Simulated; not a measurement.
# Soft modes of BiSb

BiSb (space group Pm3̄m, No. 221), with a = 3.826 Å. The phonons were computed with PBEsol by linear response on a 4 × 4 × 4 mesh of wavevectors, at the computed lattice constants.

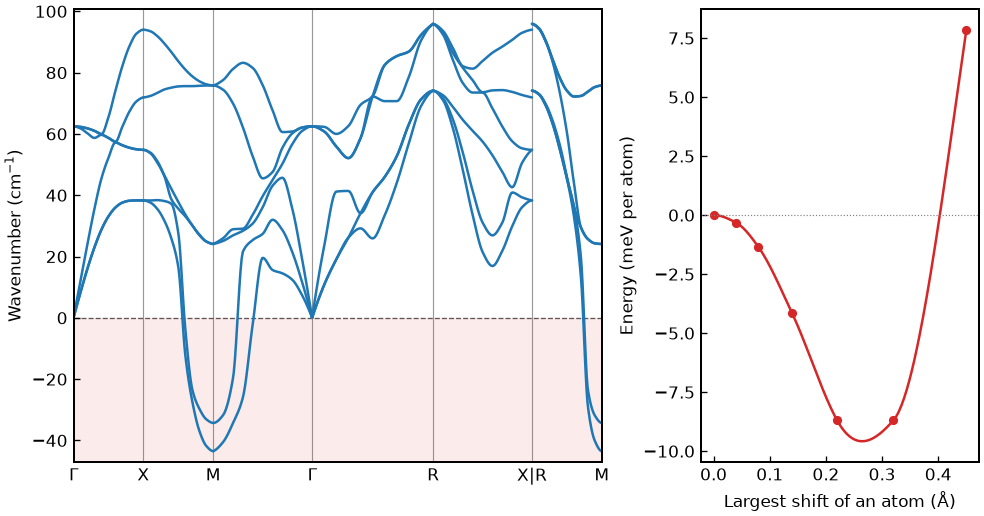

What lies below zero in the plot are imaginary frequencies. Two branches dip below zero; the softest mode has 43.5i cm⁻¹, at M. A static lattice of this kind isn't a minimum of the energy with PBEsol: displacing the atoms along the softest mode lowers it. In it Sb has 100 % of the kinetic energy. The right-hand panel shows the energy as the atoms are moved along this pattern in the fixed cell: it falls to −8.7 meV per atom at a shift of about 0.32 Å and then rises again, one side of a double well. Interpolated over the whole Brillouin zone, roughly 4 % of the modes are imaginary. Whether the structure survives at higher temperature isn't settled by this: that takes anharmonic calculations.

The structure was drawn up for calculations; no measured crystal of this kind stands behind it.

The run (DFPT phonons, PBEsol, BiSb, 2 atoms, k-mesh 12×12×12, cutoff 1088.5 eV, q-mesh 4×4×4) took 43 min on 4 threads of Arm Neoverse V2, shared host.
